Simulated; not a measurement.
# C₂H₈OSi (SMILES C[SiH](C)O): what the fields show

Input file:

```
crystal:
  periodic: [false, false, false]
  atoms:
    - symbol: C
      position_ang: [-0.933798, 0.192569, 1.687511]
    - symbol: C
      position_ang: [-0.544859, -2.192716, -0.241950]
    - symbol: O
      position_ang: [0.767251, 0.276154, -0.709260]
    - symbol: Si
      position_ang: [0.267652, -0.708728, 0.555209]
    - symbol: H
      position_ang: [-1.828062, 0.517601, 1.130804]
    - symbol: H
      position_ang: [-0.475312, 1.085387, 2.144270]
    - symbol: H
      position_ang: [-1.263778, -0.466446, 2.508252]
    - symbol: H
      position_ang: [1.452350, -1.138186, 1.367073]
    - symbol: H
      position_ang: [-1.418935, -1.881990, -0.837013]
    - symbol: H
      position_ang: [-0.887740, -2.909898, 0.521674]
    - symbol: H
      position_ang: [0.155362, -2.714918, -0.912844]
    - symbol: H
      position_ang: [1.265383, 1.067071, -0.473932]
basis:
  gaussian: {orbitals: def2-TZVPD}
magnetization: {spin_polarized: false}
hamiltonian: {xc: {name: PBE0}}
output: {forces: true, orbitals: {seedname: orbitals}}
```

Command:

```sh
dft run input.yaml --threads 2 --pin off --max-ram 4350MiB --events-out events.jsonl --progress --plain --runs-dir runs
```

Geometry: B3LYP-D3(BJ)/def2-SVP.

Theory: isolated molecule in a Gaussian basis; Kohn-Sham density functional theory, functional PBE0.

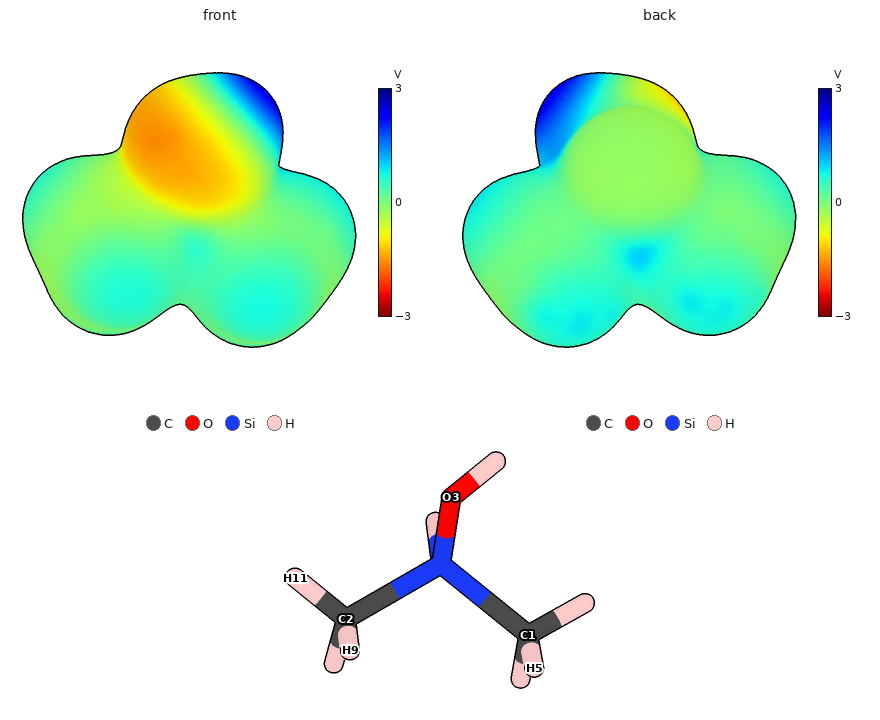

Figure 1. The molecular electrostatic potential painted on the density surface at 0.002 e/bohr³, seen from the front and from behind; red is negative and blue positive. The bare structure is drawn below in the same view.

Describe the electrostatic potential map.

Answer. The most negative region (about −1.5 V, or −35 kcal/mol for a unit charge) lies over O3, the most positive (about +2.4 V, or +55 kcal/mol for a unit charge) over H12. O3 is a likely acceptor of a hydrogen bond.

How polar is the molecule by this calculation?

Answer. Its dipole moment is 1.10 D.

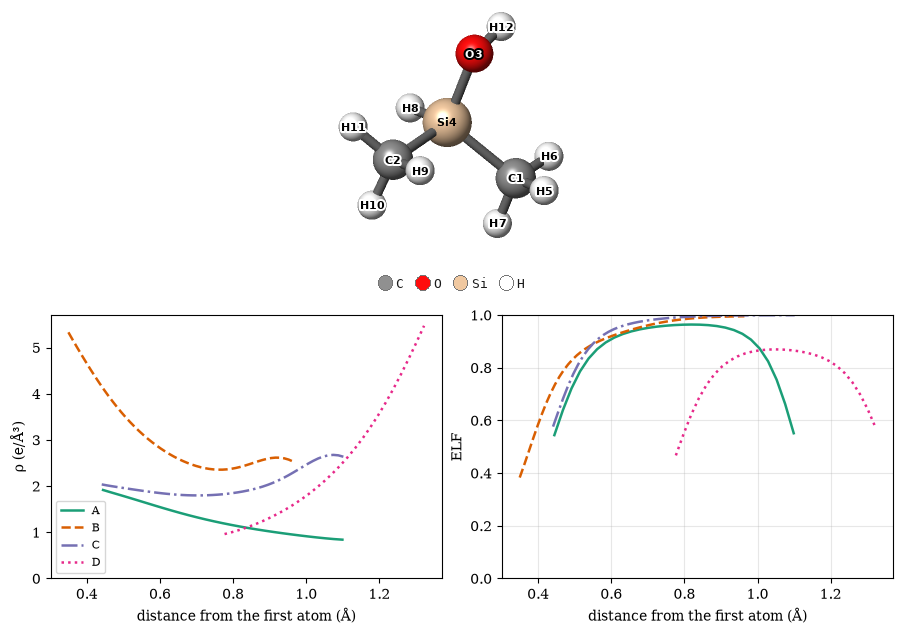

Figure 2. Total electron density and electron localisation function along straight lines between neighbouring atoms. The curves leave out the atomic cores. The structure is drawn too.

Which curve belongs to which contact (C–H, C–Si, O–H and Si–O)? The first atom named is at distance zero.

Answer. Curve A: C–Si (1.87 Å): the density is about 0.98 e/Å³ at the midpoint; the ELF peaks at about 0.95 between the atoms; a covalent bond. Curve B: O–H (0.96 Å): the density is about 3.7 e/Å³ at the midpoint; the ELF climbs to about 1 towards the hydrogen, as it does in any bond to H: an ordinary covalent bond to hydrogen. Curve C: C–H (1.10 Å): ρ at the midpoint is about 1.9 e/Å³; the ELF climbs to about 1 towards the hydrogen (a covalent bond by its length). Curve D: Si–O (1.68 Å): ρ at the midpoint is about 1.1 e/Å³; the ELF peaks at about 0.85 between the atoms, as expected for a polar covalent bond.

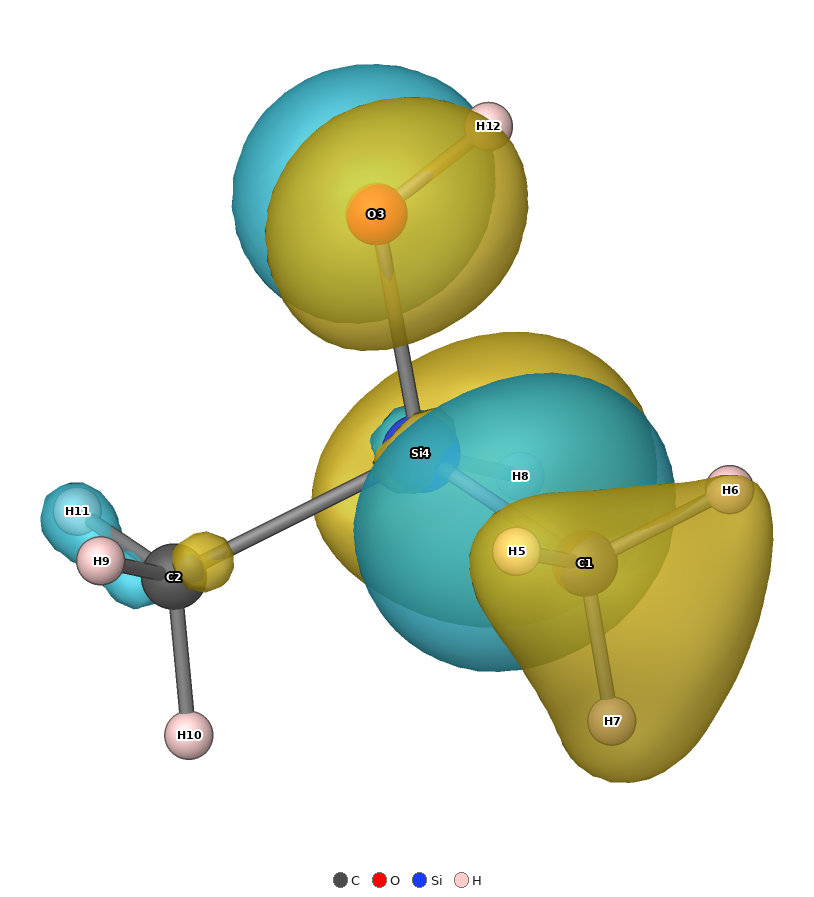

Figure 3. The HOMO at ±0.1 Å⁻³ᐟ² (yellow and cyan are the two phases), seen at a tilt.

Where does this orbital lie, and at what energy?

Answer. It lies mainly on O3 (about 30 %), C1 (about 25 %), Si4 (about 20 %) and H8 (about 15 %). Its energy is −8.22 eV.

The run behind this (12 atoms in its input) took 4.8 s (wall time) on 2 threads of Intel Xeon Platinum 8488C (Sapphire Rapids). The host was shared, and the program was a development build.
